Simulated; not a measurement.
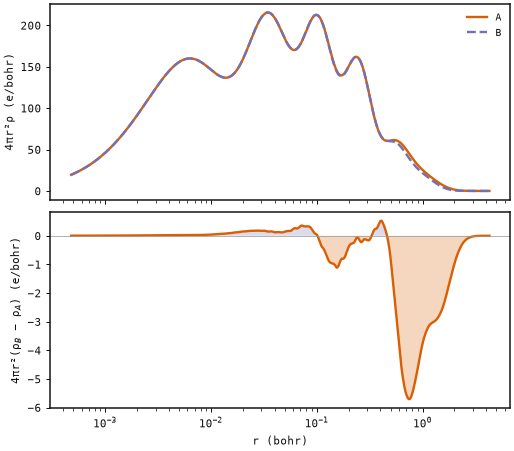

Two charge states of dubnium were computed: Db¹²⁺ in [Rn] 5f7 (high spin); Db⁷⁺ in [Rn] 5f12 (high spin). All numbers are computed, not measured: scalar-relativistic Kohn-Sham, r2SCAN, spin-polarised, spherical densities, finite nucleus (the in-house radial solver).

The plot shows both radial densities and the radial density of run B less that of run A; on the logarithmic r axis, areas aren't charges.

Assign A and B and describe the change of the density.

Answer. A is Db⁷⁺ in [Rn] 5f12 (high spin); B is Db¹²⁺ in [Rn] 5f7 (high spin). B holds hardly more charge than A anywhere and 5.1 electrons fewer where it is negative (most at r = 0.75 bohr), a net change of −5. The energy of B less that of A is 877.1 eV.

Timing: of two timed runs behind this, the shorter took 0.26 s of wall time and the longer 0.28 s, on one thread (processor not recorded).
